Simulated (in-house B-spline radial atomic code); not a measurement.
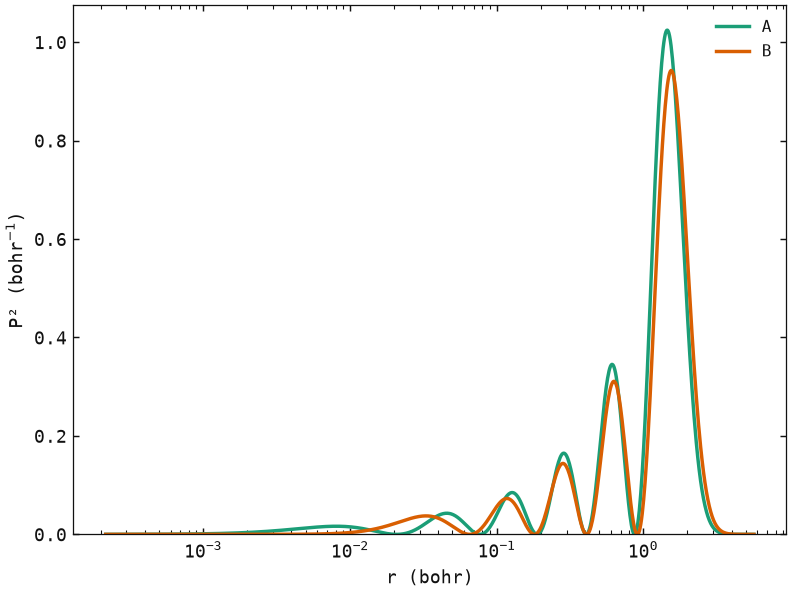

System: the U⁸⁺ ion, configuration [Xe] 4f14 5d10 6s2 6p4 (high spin). Theory: non-relativistic exchange-only LDA (Slater), spin-polarised, spherical fractional occupations, point nucleus, basis-set limit (computed with an in-house B-spline radial code).

The plot shows the radial probability densities P² of 6s up and 6p up.

Which curve belongs to which orbital?

A is 6s up; B is 6p up. 6s up: outer maximum at 1.45 bohr, ⟨r⟩ = 1.52 bohr, 5 nodes, eigenvalue −127.0 eV; 6p up: outer maximum at 1.55 bohr, ⟨r⟩ = 1.62 bohr, 4 nodes, eigenvalue −110.2 eV.

The run behind this took 0.36 s of wall time on one thread (processor not recorded).
